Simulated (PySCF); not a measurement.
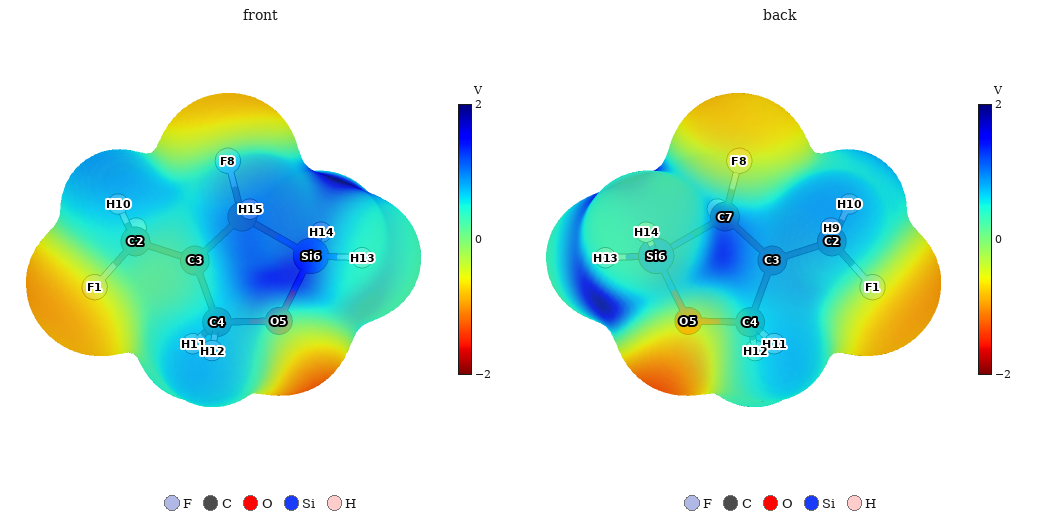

C₄H₇F₂OSi (doublet). The electrostatic potential painted on the density surface at 0.002 e/bohr³, seen from the front and from behind; the colour scale runs from red (negative) to blue (positive).

Geometry: GFN2-xTB.

These are results of PySCF 2.14.0, density-fitted response routines, UKS B3LYP, pcH-1 on C F H O Si, non-relativistic, mean-field spin-orbit, GIAO, not measurements.

```xyz
15

F     2.7936   -0.6554   -0.0957
C     1.7941   -0.1695    0.7156
C     0.5908    0.1881   -0.0725
C     0.1795   -0.6142   -1.2562
O    -1.2322   -0.7525   -1.2876
Si   -2.0650   -0.0046   -0.1058
C    -0.5004    0.9736    0.5251
F    -0.3631    1.0809    1.9024
H     1.5960   -0.9627    1.4582
H     2.1956    0.7037    1.2440
H     0.6347   -1.6116   -1.2327
H     0.4776   -0.1398   -2.2022
H    -3.0527    0.8725   -0.7112
H    -2.5298   -0.9121    0.9339
H    -0.5231    2.0117    0.1628
```

Question: Where is the surface potential most negative and most positive?

Answer: The most negative region (about −1.2 V, or −28 kcal/mol for a unit charge) lies over O5, the most positive (about +1.8 V, or +42 kcal/mol for a unit charge) over Si6. O5 is a likely acceptor of a hydrogen bond.

Timing: the PySCF run behind this (15 atoms in its input) needed 72 s (wall time) on one thread of Arm Neoverse V2, with a peak memory of 0.95 GiB. The host was shared with other jobs, which can slow a run.
